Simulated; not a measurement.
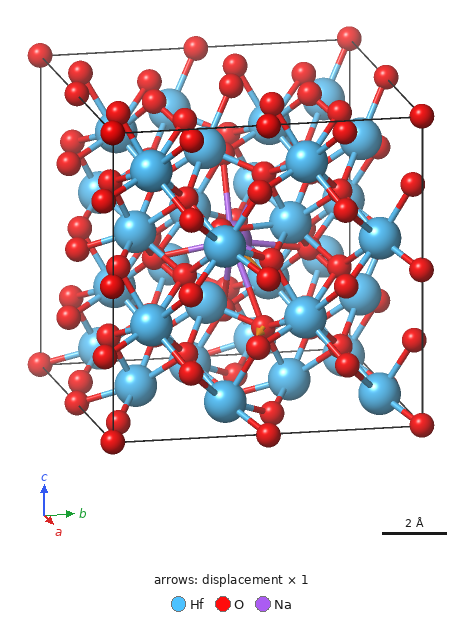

A relaxation of a defect cell of composition Hf₃₂O₆₄Na. The starting structure is drawn; orange arrows show the displacements, at their true length.

A ball-and-stick model of the cell of the calculation (origin shifted), seen slightly off an axis.

Level of theory: DFT, PBEsol, PAW, plane waves. Settings: plane-wave cutoff 420 eV; k-point mesh 1 × 1 × 1; mesh shifted by (0.25, 0.25, 0.25); collinear spin; atoms relaxed in a fixed cell; force threshold 0.03 eV/Å; at most 80 steps.

**What did the optimiser do to the structure, and how much energy did it gain?**

The energy falls by 16.674 eV per cell of the calculation in 21 geometry steps. Largest force component: 7.1 eV/Å at the start, 0.028 eV/Å at the end. The Na atom moves most: 2.15 Å along [1 3 −3]. Largest moves by element: Na 2.15 Å, O 1.78 Å, Hf 0.26 Å. The cell doesn't change. Some distances before and after: Na–O 4.817 → 2.745 Å, Na–O 4.134 → 2.097 Å, Hf–Na 3.387 → 5.389 Å, Hf–Na 4.780 → 2.897 Å. New bonds form, among them: Hf–O (2.79 → 2.28 Å), Hf–O (3.29 → 2.13 Å), Na–O (3.65 → 2.36 Å), Na–O (4.13 → 2.10 Å). Bonds break, among them: Hf–O (1.98 → 3.64 Å), Na–O (2.53 → 4.09 Å), Na–O (2.77 → 3.90 Å). Bond angles that change, for instance: O–Na–O 137.9° → 76.5°, Hf–O–Na 123.7° → 76.1°, O–Na–O 130.0° → 86.2°. The program noted that the starting moments weren't kept.

The PBEsol relaxation behind this (97 atoms in its input) took 31 s of wall time on one NVIDIA GB200 GPU, with 8 threads of Arm Neoverse V2. Command: `dft run in.yaml --threads 8 --pin off --max-ram 118750MiB --runs-dir r --events-out ev --progress --plain --backend cuda --devices 0, --max-vram 170GiB`. The host was shared, so the time is rough. The program was a development build.
